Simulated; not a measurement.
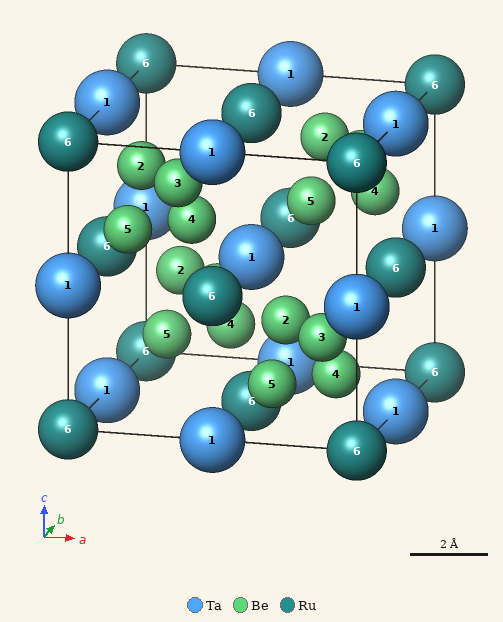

**Figure 1.** The input geometry (spheres-only view of the cell 4 times as large as that of the calculation, set on its symmetry axes, seen slightly off an axis; atoms are numbered from 1 in the order of the input). An atom can appear more than once, as a periodic image.

Run report: TaBe4Ru, band-structure calculation

- system: TaBe4Ru (6 atoms in the cell)
- method: DFT PBE, scalar-relativistic, plane waves, PAW, spin-polarised

The structure was made by a generator, so it may or may not be a known phase. Figures and captions count atoms from 1; the log counts them from 0 in places.

## The input
```yaml
crystal:
  lattice:
    - [0.0, 3.9064346576, 3.9064346576]
    - [3.9064346576, 0.0, 3.9064346576]
    - [3.9064346576, 3.9064346576, 0.0]
  atoms:
    - { symbol: Ta, position: [0.5, 0.5, 0.5], spin: 0.84 }
    - { symbol: Be, position: [0.3371672894, 0.9884981319, 0.3371672894] }
    - { symbol: Be, position: [0.3371672894, 0.3371672894, 0.3371672894] }
    - { symbol: Be, position: [0.9884981319, 0.3371672894, 0.3371672894] }
    - { symbol: Be, position: [0.3371672894, 0.3371672894, 0.9884981319] }
    - { symbol: Ru, position: [0.0, 0.0, 0.0], spin: 2.47 }
basis:
  ecutwfc: 420
kpoints:
  mp_grid: { grid: [8, 8, 8] }
  band_path:
    path:
      - [[0.0, 0.0, 0.0], [-0.5, -0.5, 0.0], [-0.375, -0.375, 0.25]]
      - [[-0.375, 0.0, 0.375], [0.0, 0.0, 0.0], [0.0, 0.0, 0.5], [-0.5, -0.25, 0.25], [-0.5, -0.5, 0.0]]
    npoints: 14
hamiltonian:
  xc: pbe
scf:
  occupations: { method: gaussian, width: 0.1 }
  n_extra_bands: 15
output:
  forces: true
  stress: true
  eigenvalues: true
  populations: true
  dos: { projected: true, de: 0.02, nscf_kmesh: { grid: [10, 10, 10] } }
  bader: true
  write_density: true
  write_potential: true
  elf: true
  volumetric_format: npy
magnetization:
  spin_polarized: true
checkpoint:
  read: start.run
  write: ck
  compress: false
  write_wavefunctions: false
  write_every: 100000
```

Run on 1 thread of Intel Xeon @ 2.50GHz (Skylake/Cascade Lake), 189 GiB of memory available, shared host.

Command:
```bash
dft run input.yaml --threads 1 --pin off --max-ram 2560MiB --backend cpu --events-out ev --progress --plain --runs-dir out
```

## Log
```
Warning: checkpoint.read: spin seed differs: saved 6aa154d62502…, current 626b12c99e86…; the loaded state replaces the seed-built initial guess (but the starting_ns of a DFT+U solve that opens without the state's occupation matrices), so the run may converge into the producing seed's basin, or, where the symmetry group that follows from this deck's starting moments and starting_ns does not hold the saved magnetisation, lose that magnetisation at its first build. Where atoms have moved since the state was saved, this difference can also decide whether moments are moved with them. A self-consistent run of this deck without the state starts from its starting moments and, under a DFT+U term, its starting_ns
scf.n_extra_bands = 15 over 19 filled bands (N_el = 37.0): the run solves 34 bands
Engine: dft, x86_64-unknown-linux-gnu
Pseudopotentials: kind: paw
Pseudopotential: Ta, paw, valence charge 13, recommended cutoff 420 eV (normal), Ta.paw
Pseudopotential: Be, paw, valence charge 2, recommended cutoff 420 eV (normal), Be.paw
Pseudopotential: Ru, paw, valence charge 16, recommended cutoff 420 eV (normal), Ru.paw
Functional definition: PBE
  parameter kappa = 0.804
  parameter beta = 0.06672455060314922
  exchange = pbe_x(kappa = kappa, mu = beta*pi^2/3)
  correlation = pbe_c(beta = beta)
Crystal: 6 atoms, lattice volume = 119.226 Å³
Basis set: ecut = 420 eV, 2277 PW (Γ), exchange–correlation on 80×80×80 points (8 copies of the dense FFT grid, shifted against one another)
Bands: 34, of which v1, the nominal top of the filled ones, is band 19 counted from 1 (18 counted from 0)
Symmetry: 24 space group operations
Space group: F-43m (ITA 216), of the structure as read, at distance tolerance 4.9e-5 Å
Magnetic group: BNS 216.74 (UNI 1576), of the structure as read, at distance tolerance 4.9e-5 Å
k-points: 29 of 512 (time reversal used)
Non-local potential: Ta, projectors of the file, l = 0: 3, l = 1: 2, l = 2: 2, l = 3: 1
Non-local potential: Be, projectors of the file, l = 0: 2, l = 1: 2, l = 2: 1
Non-local potential: Ru, projectors of the file, l = 0: 3, l = 1: 2, l = 2: 2, l = 3: 1
PAW form: soft (Blöchl's): semilocal exchange-correlation on the pseudo side does not see the compensation charge
PAW one-centre angular grid: Ta, 590 points (default); XC on 64 Gauss nodes
PAW one-centre angular grid: Be, 110 points (default); XC on 64 Gauss nodes
PAW one-centre angular grid: Ru, 590 points (default); XC on 64 Gauss nodes
Initial density: read from a saved state, or passed on in memory by an earlier SCF of this step, an earlier step, the calling program or the single point that the run made first
Stability of the state it starts from, as read at its close in the collinear treatment: not read negative (Ritz values of 1 − χ₀K, real part plus size of imaginary part, from 0.69 to 1.0, by its mixing steps under the symmetry group of the SCF that read it); its run was given moments
Starting moments: Σ|m| = 3.31 μB on 2 of 6 sites; this step starts from the density that it was given
Initial wavefunctions: pseudopotential atomic-orbital guess
Functional: x = pbe(κ = 0.804, μ = 0.2195149727645171), c = pbe(β = 0.06672455060314922)
iter 1 solved again at ethr=2.40e-6 eV; its pass at ethr=3.10e-3 eV (dr2=8.86e-4 eV) is discarded
SCF iter   1: F=—  HF=-16169.089778 eV  |F-HF|=—  |Δ(HF+E_count)|=         —  Δρ=6.30e-7 (↑4.44e-7 ↓6.30e-7)  dr2=1.13e-9  dr2_m=1.07e-10  M=4.456 μB ∫|m|=4.738 μB  β_m=0.30  ethr=2.40e-6  ⟨swp⟩=2.7  Hψ=15210  notcnv=0
eigensolver tolerance schedule: the retry pair's looser diagonalisation over-reported the residual by 782341.18 of it (diagonalisation noise at an unbounded share of the residual, at the tolerance the schedule requests for it); recorded, not acted on — ethr = c·dr2/N_el stays at c = 1.0e-1
preconditioner: auto → Kerker (q_TF=auto, 2.245 Å⁻¹)  [metal: Δε(μ)=0.012 eV  Ē_g=6.827 eV  σ=0.100 eV  W_gap=0.07  n_scr=14 (ndim 8)  ℏωp=15.6 eV  f_vac=0.045  D(μ)=5.59/eV (n_scr^D=58)]
spin=Collinear: Kerker preconditioning applied to the charge; magnetization (m = ρ↑ − ρ↓) channel mixes plain (no charge-response kernel on spin).
SCF iter   2: F=—  HF=-16169.089777 eV  |F-HF|=—  |Δ(HF+E_count)|=   5.74e-8  Δρ=4.73e-7 (↑1.91e-7 ↓4.73e-7)  dr2=1.10e-9  dr2_m=3.40e-11  M=4.456 μB ∫|m|=4.738 μB  β_m=0.24  ethr=3.06e-12  ⟨swp⟩=12.8  Hψ=12432  notcnv=0
SCF iter   3: F=-16169.089777 eV  HF=-16169.089777 eV  |F-HF|=5.46e-12  |Δ(HF+E_count)|=  6.73e-11  Δρ=1.08e-7 (↑9.04e-8 ↓1.08e-7)  dr2=3.12e-11  dr2_m=3.03e-12  M=4.456 μB ∫|m|=4.738 μB  ethr=2.97e-12  ⟨swp⟩=4.0  Hψ=7062  notcnv=0
SCF 1 converged in 3 iterations: F = -16169.089777 eV  dr2 = 3.12e-11
  greatest PAW one-centre occupation: 1.001 electrons in one spin orbital (limit 2), on the Ru atom at site 5 (counted from 0), in its partial waves of l = 0
NSCF: frozen V_eff on 86 k-points
NSCF: frozen V_eff on 47 k-points
SCF converged after 3 iterations
Magnetization: 4.4560 μB (20.7280 up, 16.2720 down)
Absolute magnetization: 4.7495 μB (∫|ρ↑−ρ↓|, with the PAW one-centre terms)
Spin contamination: 0.1051 ħ² per cell (⟨S²⟩ above its minimum at these occupations)
Per-site moments (μB) at R_I (Å): [(0.7679603323367703, 0.9089433000215915), (0.058742606946300555, 0.7945716167875773), (0.05874260694630065, 0.7945716167875773), (0.05874260694630068, 0.7945716167875773), (0.05874260694630067, 0.7945716167875773), (2.244650448074286, 1.3158801455445754)]
Free energy (F): -16169.089777 eV
Harris-Foulkes:  -16169.089777 eV  (|F-HF|=5.46e-12)
Internal energy: -16169.061807 eV  (E = F + TS)
E sigma→0 (E₀):  -16169.075792 eV
Entropy (-TS):   -0.027971 eV (-4.662 meV/atom)
Fermi energy:    5.237061 eV
--- Per-component energies (eV) ---
  E_band       = -585.506407
  E_kinetic    = 947.974467
  E_local      = -3725.783362  (includes V_loc(G=0)·N_el)
  E_nonlocal   = 387.897621
  E_hartree    = 1328.180444
  E_xc         = -474.841755
  E_vxc        = -508.355154  (∫ρ·V_xc dr)
  E_paw        = -12098.625335  (= ΣΔE_a)
  E_vpaw       = -343.600932  (= ΣTr[D̂ρ^β])
  E_aug_tail   = -0.000033  (compensation charges beyond the density's cutoff)
  E_ewald      = -2533.863855
  E_smearing   = -0.027971  (= −TS)
  E_closure    = 0.000000  (closes the sum)
  Σ components = -16169.089777   (vs F -16169.089777, Δ=0.00e0)
--- Forces (eV/Å), atoms counted from 1 ---
  atom   1  Ta     0.00000000    -0.00000000    -0.00000000
  atom   2  Be    -0.00817327     0.00817327    -0.00817327
  atom   3  Be     0.00817327     0.00817327     0.00817327
  atom   4  Be     0.00817327    -0.00817327    -0.00817327
  atom   5  Be    -0.00817327    -0.00817327     0.00817327
  atom   6  Ru     0.00000000    -0.00000000    -0.00000000
  max |Σ_I F_I| component: 1.97e-16 eV/Å
--- Stress (GPa, compression-positive) ---
       -0.036105       0.000000       0.000000
       -0.000000      -0.036105      -0.000000
        0.000000      -0.000000      -0.036105
  P = ⅓ Tr σ = -0.0361 GPa (-0.361 kbar)
--- Band table (eV; the first three rows and the last of 58) ---
  k-point 0 ↑: bands = ["-67.8318", "-62.3447", "-37.8434", "-37.8434", "-37.8434", "-29.0504", "-29.0504", "-29.0504", "-1.4576", "2.0898", "2.4120", "2.4120", "2.4120", "3.1442", "3.1442", "4.3067", "4.3067", "4.3067", "5.6715", "5.6715", "5.9833", "5.9833", "5.9833", "8.0974", "8.7801", "8.7801", "8.7801", "11.0582", "11.0582", "11.5586", "11.5586", "11.5586", "13.1808", "14.8392"]
  k-point 1 ↑: bands = ["-67.8318", "-62.3447", "-37.8434", "-37.8434", "-37.8434", "-29.0505", "-29.0504", "-29.0504", "-1.3852", "1.8692", "2.4498", "2.4498", "2.6537", "3.1827", "3.1827", "4.2308", "4.2743", "4.2743", "5.3181", "5.3181", "5.4743", "6.3380", "6.3380", "8.2679", "8.6580", "8.6580", "9.2445", "10.7804", "10.7804", "11.4229", "11.9283", "11.9283", "13.6222", "14.8714"]
  k-point 2 ↑: bands = ["-67.8318", "-62.3447", "-37.8434", "-37.8434", "-37.8434", "-29.0506", "-29.0505", "-29.0505", "-1.1898", "1.5834", "2.5498", "2.5498", "2.9748", "3.2892", "3.2892", "3.9823", "4.1546", "4.1546", "4.7229", "4.9636", "4.9636", "6.6941", "6.6941", "8.3542", "8.3542", "8.6016", "9.7333", "10.6146", "10.6146", "11.6859", "12.3815", "12.3815", "14.2110", "14.9527"]
  k-point 28 ↓: bands = ["-66.2758", "-61.7955", "-36.1864", "-36.1864", "-36.1864", "-28.2779", "-28.2779", "-28.2778", "-0.7026", "1.9160", "2.3480", "3.5028", "4.3559", "4.5312", "4.5952", "4.9065", "5.2406", "5.5863", "5.5885", "5.7036", "6.1506", "6.7308", "7.5122", "7.5921", "8.2262", "9.8372", "9.9426", "10.7299", "12.2139", "13.5886", "13.9917", "14.7230", "15.3085", "15.3304"]
--- Löwdin populations: 6 sites ---
  site symbol       q [e]    m [muB]
     0     Ta     13.9672     1.9987
     1     Be      1.1613     0.0194
     2     Be      1.1613     0.0194
     3     Be      1.1613     0.0194
     4     Be      1.1613     0.0194
     5     Ru     16.1341     2.2896
  spilling = 0.060910 (of n_electrons = 37.000000)
--- Bader charges: 6 sites ---
  site symbol  charge [e]  shift [e] shared [e]    m [muB]
     0     Ta     -1.5977     0.0012    -1.5987     2.0149
     1     Be      1.1242     0.0021     0.3934     0.0452
     2     Be      1.1243     0.0021     0.3935     0.0452
     3     Be      1.1242     0.0021     0.3934     0.0452
     4     Be      1.1242     0.0021     0.3934     0.0452
     5     Ru      0.1160     0.0000     0.0249     2.3703
  maxima off the nuclei: 1, with 3.0153 electrons
  on the straight line to a nucleus their density falls by 1.1e-1 of itself; PAW files or a low cutoff
  can make one that falls by little (a run on other files and one at a higher cutoff tell): if they did, read the shared
  charge, to which what the maxima have on the atom's side is counted
  estimated error of the sums over rays = 8.1e-4 e
```

## File bader_charges.tsv
```
# site	symbol	x_ang	y_ang	z_ang	partial_charge_e	electrons	volume_ang3	relative_density_drop	shared_charge_e	partial_wave_shift_e	spin_moment_mub
# quadrature_error_electrons = 8.1e-4
0	Ta	3.9064	3.9064	3.9064	-1.59770	74.59770	45.03	-	-1.59869	0.00121	2.01491
1	Be	5.1786	2.6342	5.1786	1.12421	2.87579	6.27	-	0.39343	0.00207	0.04522
2	Be	2.6342	2.6342	2.6342	1.12429	2.87571	6.27	-	0.39351	0.00208	0.04522
3	Be	2.6342	5.1786	5.1786	1.12422	2.87578	6.27	-	0.39344	0.00207	0.04522
4	Be	5.1786	5.1786	2.6342	1.12422	2.87578	6.27	-	0.39344	0.00207	0.04522
5	Ru	0.0000	0.0000	0.0000	0.11603	43.88397	31.79	-	0.02488	0.00000	2.37030
-	-	1.9532	1.9532	1.9532	-3.01526	3.01526	16.91	1.05e-1	-	-	-0.11009
```

## File populations.tsv
```
# site	symbol	l	j	q_up	q_dn
# orbitals = lowdin
# n_electrons = 37.000000
# spilling = 0.060910
0	Ta	0_5S	-	0.986228	0.986460
0	Ta	0_6S	-	0.716704	0.629944
0	Ta	1_5P	-	2.989762	2.989443
0	Ta	2_5D	-	3.290289	1.378409
1	Be	0_2S	-	0.590347	0.570915
2	Be	0_2S	-	0.590347	0.570915
3	Be	0_2S	-	0.590347	0.570915
4	Be	0_2S	-	0.590347	0.570915
5	Ru	0_4S	-	0.998266	0.998103
5	Ru	0_5S	-	0.477479	0.436524
5	Ru	1_4P	-	2.999571	2.999354
5	Ru	2_4D	-	4.736513	2.488245
```

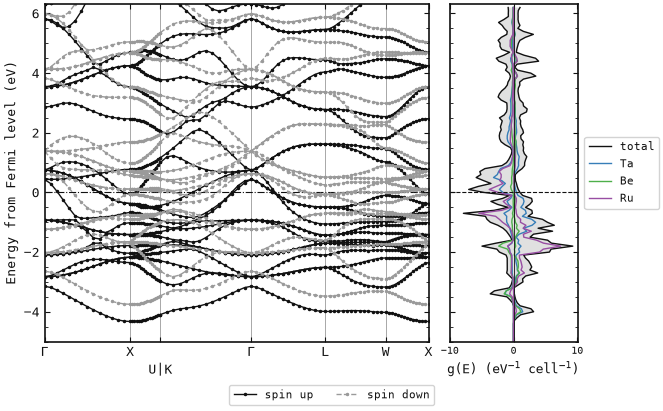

**Figure 2.** Band structure along Γ–X–U|K–Γ–L–W–X and density of states (projected on Löwdin-orthogonalised atomic shells), with energies from the Fermi level. Bands cross the Fermi level: a metal at this level of theory.

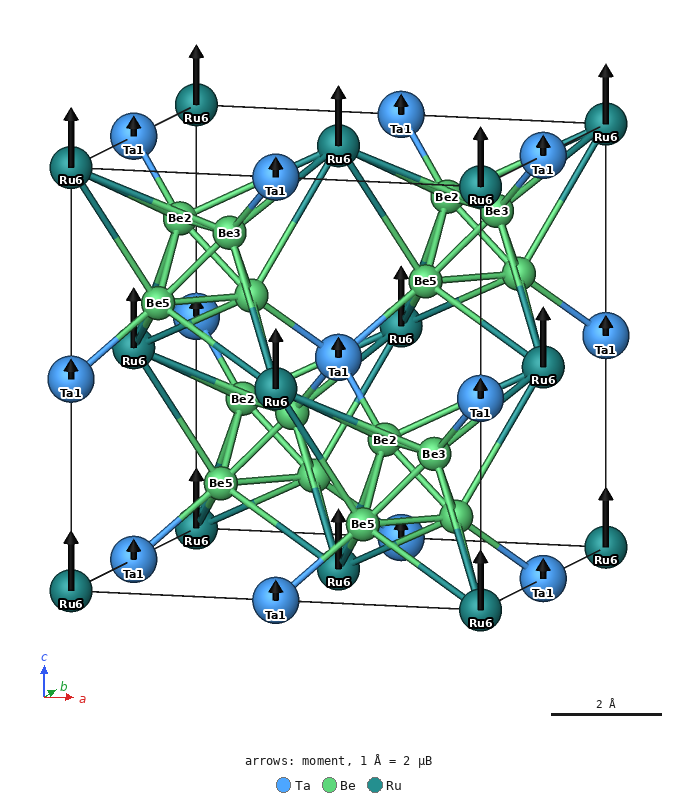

**Figure 3.** Magnetic moments of the sites as black arrows (ball-and-stick view of the cell 4 times as large as that of the calculation, set on its symmetry axes, seen slightly off an axis; atoms are numbered from 1 in the order of the input); small moments hardly show. The run is collinear, so the axis drawn is arbitrary. Site moments: Ru6 (2.24 μB); Ta1 (0.77 μB); all 4 Be atoms (0.06 μB). They are counted near the atoms and needn't add up to the moment of the cell.

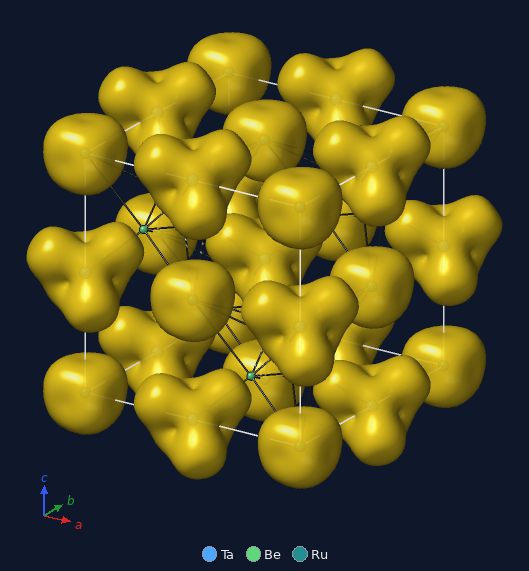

**Figure 4.** Isosurface of the spin density (up minus down) at +0.05 e/Å³ (yellow), seen at an oblique angle. Sticks mark near contacts. The outline is the cell set on symmetry axes. The cell of the calculation (6 atoms) carries 4.5 μB net. The fields are those of the smooth PAW valence density.

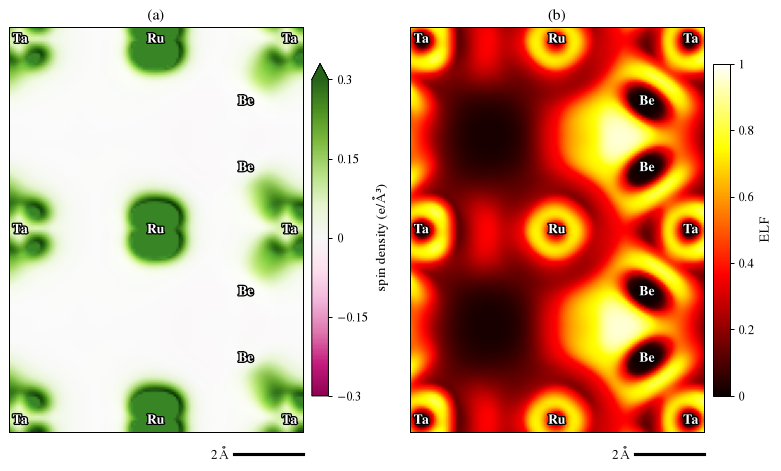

**Figure 5.** (a) magnetisation density (up minus down); (b) ELF on the (101) plane of the conventional cell. Atoms in the plane: Ta, Be and Ru. Ta–Be (2.20 Å): the ELF is about 0.50 at the midpoint (no shared electron pair).  The strong features right at Ta and Ru lie inside the PAW spheres (semicore, d or f shells) and say nothing about bonding. The cell of the calculation (6 atoms) carries 4.5 μB net.

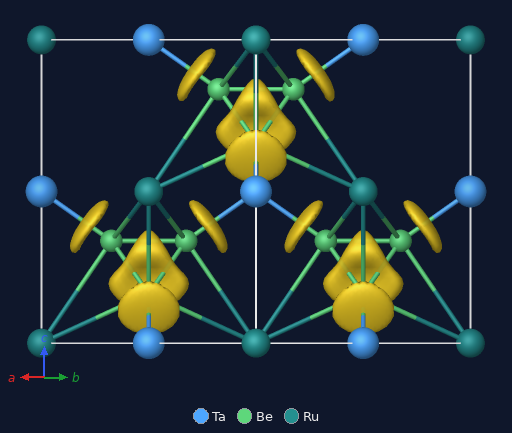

**Figure 6.** Isosurface of the electron localisation function at 0.7 (yellow), seen along [110]. Only the valence region is drawn (cores and ρ < 0.01 e/Å³ removed). Sticks mark near contacts. The outline is the cell set on symmetry axes. Values along the shortest contacts: Be–Be (1.93 Å): the ELF peaks at about 0.80 between the atoms (localised, shared-pair bonding). Ta–Be (2.20 Å): the ELF is about 0.50 at the midpoint (no shared electron pair).

## Results in brief

- outcome: converged
- space group (tolerance 0.01 Å): F-43m (216)
- electrons treated: 37
- free energy: −16169.0898 eV
- Fermi energy: 5.237 eV
- gap on the k-point mesh: none (metallic)
- net moment of the cell: 4.46 μB
- integrated absolute moment: 4.75 μB
- pressure: −0.04 GPa
- largest force (length of the vector): 0.014 eV/Å
- wall time: 7.1 min
- peak memory: 0.64 GiB

The program warns: the state was not tested for a lower one. Spin–orbit coupling is left out, which matters for Ta.
